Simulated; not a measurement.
# CHFS₂: a changed input and its effect

System: CHFS₂.
Method of run A: RKS wB97M-V/def2-TZVPPD.

The geometry comes from this level: PBE0-D4/def2-TZVP. Text and figures count atoms from 1; the logs count them from 0 in places.

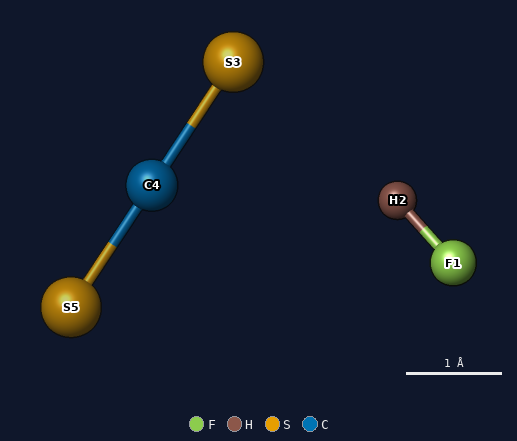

Fig. 1: The input geometry (ball-and-stick view, seen at a tilt; atoms are numbered from 1 in the order of the input). Bond lengths as drawn: C–S 1.54 to 1.56 Å and F–H 0.93 Å.

## The input, run A
```yaml
crystal:
  periodic: [false, false, false]
  atoms:
    - {symbol: F, position_ang: [-0.038507, -0.209157, -2.225495]}
    - {symbol: H, position_ang: [0.110896, 0.298482, -1.464593]}
    - {symbol: S, position_ang: [0.412188, 1.345187, 0.658789]}
    - {symbol: C, position_ang: [-0.025737, -0.034871, 1.230853]}
    - {symbol: S, position_ang: [-0.458840, -1.399541, 1.800444]}
basis:
  gaussian: {orbitals: "def2-TZVPPD.json"}
hamiltonian: {xc: {name: wB97M-V}}
```

Launched with:
```bash
dft run in.yaml --threads 2 --pin off --events-out ev --progress --plain --max-ram 5222MiB
```

Hardware: 2 CPU threads, shared host.

## Output (run A)
```
Functional definition: wB97M-V
  parameter omega = 0.3/bohr
  parameter cx = 0.15
  parameter cx01 = 1.007
  parameter cx10 = 0.259
  parameter css00 = 0.443
  parameter css04 = -1.437
  parameter css10 = -4.535
  parameter css20 = -3.390
  parameter css43 = 4.278
  parameter cos00 = 1.000
  parameter cos10 = 1.358
  parameter cos20 = 2.924
  parameter cos21 = -8.812
  parameter cos60 = -1.390
  parameter cos61 = 9.142
  parameter b = 6.0
  parameter c = 0.01
  gx(w, u) = 1 - cx + cx01*u + cx10*w
  gss(w, u) = css00 + css04*u^4 + css10*w + css20*w^2 + css43*w^4*u^3
  gos(w, u) = cos00 + cos10*w + (cos20 + cos21*u)*w^2 + (cos60 + cos61*u)*w^6
  exchange = spin_sum(e_x_unif_sr(omega)*gx(b97_w, b97_u_x)) + cx*exact_x_sr(omega) + exact_x_lr(omega)
  correlation = spin_sum(e_c_pw_mod_same_spin*gss(b97_w, b97_u_same))
      + integral(e_c_pw_mod_opposite_spin*gos(b97_w_opposite, b97_u_opposite)) + vv10(b, c)
1066 factors; their error is unknown
241 factors; integrals over basis functions are off by at most 5.9e-5 eV
mean field evaluation 1: about -25439.5118 eV, gradient 3.2e1 eV
mean field evaluation 2: about -25439.5304 eV, gradient 3.6e1 eV
mean field evaluation 4: about -25441.0951 eV, gradient 7.0e-1 eV
mean field evaluation 8: about -25441.1299 eV, gradient 1.7e-1 eV
mean field evaluation 16: about -25441.1300 eV, gradient 7.1e-5 eV
mean field -25441.12997675 eV, -934.9442820282 hartree, gradient 7.1e-5 eV, S^2 0.000000; 0 other end points of the search recorded, 0 dependent functions left out
reference -25441.13005956 eV, -934.9442850713 hartree; 24, 24 occupied and 172, 172 virtual orbitals, 1066 factors
Total energy: -25441.13005956 eV, -934.9442850713 hartree
```

The input of run B differs as follows (lines with − go, lines with + come):
```diff
-    - {symbol: S, position_ang: [0.412188, 1.345187, 0.658789]}
-    - {symbol: C, position_ang: [-0.025737, -0.034871, 1.230853]}
-    - {symbol: S, position_ang: [-0.458840, -1.399541, 1.800444]}
+    - {symbol: S, position_ang: [0.388792, 1.316329, 1.851432]}
+    - {symbol: C, position_ang: [-0.049133, -0.063729, 2.423496]}
+    - {symbol: S, position_ang: [-0.482237, -1.428399, 2.993088]}
```

Predict how the results change.

With the same method and basis, run B lies 1.5 kcal/mol higher.

## Output (run B)
```
Functional definition: wB97M-V
  parameter omega = 0.3/bohr
  parameter cx = 0.15
  parameter cx01 = 1.007
  parameter cx10 = 0.259
  parameter css00 = 0.443
  parameter css04 = -1.437
  parameter css10 = -4.535
  parameter css20 = -3.390
  parameter css43 = 4.278
  parameter cos00 = 1.000
  parameter cos10 = 1.358
  parameter cos20 = 2.924
  parameter cos21 = -8.812
  parameter cos60 = -1.390
  parameter cos61 = 9.142
  parameter b = 6.0
  parameter c = 0.01
  gx(w, u) = 1 - cx + cx01*u + cx10*w
  gss(w, u) = css00 + css04*u^4 + css10*w + css20*w^2 + css43*w^4*u^3
  gos(w, u) = cos00 + cos10*w + (cos20 + cos21*u)*w^2 + (cos60 + cos61*u)*w^6
  exchange = spin_sum(e_x_unif_sr(omega)*gx(b97_w, b97_u_x)) + cx*exact_x_sr(omega) + exact_x_lr(omega)
  correlation = spin_sum(e_c_pw_mod_same_spin*gss(b97_w, b97_u_same))
      + integral(e_c_pw_mod_opposite_spin*gos(b97_w_opposite, b97_u_opposite)) + vv10(b, c)
1066 factors; their error is unknown
242 factors; integrals over basis functions are off by at most 8.5e-5 eV
mean field evaluation 1: about -25439.4792 eV, gradient 3.1e1 eV
mean field evaluation 2: about -25439.5508 eV, gradient 3.5e1 eV
mean field evaluation 4: about -25441.0265 eV, gradient 8.8e-1 eV
mean field evaluation 8: about -25441.0647 eV, gradient 2.4e-2 eV
mean field evaluation 16: about -25441.0647 eV, gradient 6.9e-5 eV
mean field -25441.06471482 eV, -934.9418836967 hartree, gradient 2.1e-5 eV, S^2 0.000000; 0 other end points of the search recorded, 0 dependent functions left out
reference -25441.06480523 eV, -934.9418870191 hartree; 24, 24 occupied and 172, 172 virtual orbitals, 1066 factors
Total energy: -25441.06480523 eV, -934.9418870191 hartree
```

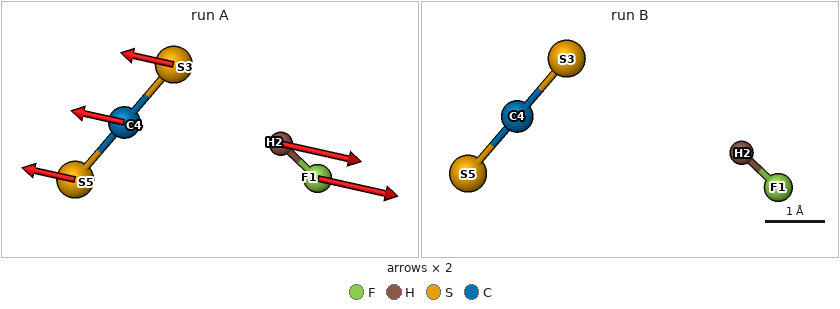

Fig. 2: The two input geometries at one scale (ball-and-stick view, seen at a tilt). The red arrows on the first give the shifts of the atoms after the best rigid fit, magnified 2 times. The largest moves after the best rigid fit, 0.72 Å, are those of F1 and H2. Largest moves by element: H 0.72 Å, F 0.72 Å, S 0.48 Å, C 0.48 Å.

## The two runs side by side

| quantity | run A | run B |
| --- | --- | --- |
| outcome | converged | converged |
| total energy (hartree) | −934.944285 | −934.941887 |
| basis functions | 196 | 196 |
| wall time (shared host) | 8.5 s | 9.5 s |
